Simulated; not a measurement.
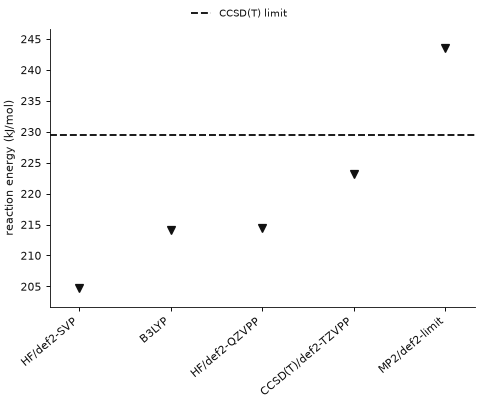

Electronic reaction energy of CH₈GaNSi (C[SiH](N)[GaH2]) → GaNH₄ ([NH2][GaH2]) + CH₄Si (C[SiH]) [singlet] (SMILES in brackets) at several levels (functionals in def2-TZVPP unless a basis is named), isolated molecules at PBE0-D4 triple-zeta geometries, minima by their frequencies, no zero-point or thermal terms. The line is frozen-core CCSD(T) at the basis limit (MP2 extrapolated from triple and quadruple zeta, plus CCSD(T) less MP2 in a smaller set). The distance of HF/def2-SVP and CCSD(T)/def2-TZVPP to the limit includes basis error. The limit lies 6.2 kJ/mol from CCSD(T)/def2-TZVPP, so the line itself is uncertain by a part of that.

What range do the values span, the line included?

Answer. From 204.8 kJ/mol (HF/def2-SVP) to 243.5 kJ/mol (MP2/def2-limit).

Which level comes closest to the line (CCSD(T) limit), and which misses most?

Answer. Closest CCSD(T)/def2-TZVPP (223.2 kJ/mol), against 229.4 kJ/mol; farthest HF/def2-SVP (204.8 kJ/mol).

Note: no scalar relativity up to krypton; outer-core shells are correlated without core-valence functions, which makes the correlated values less sure.
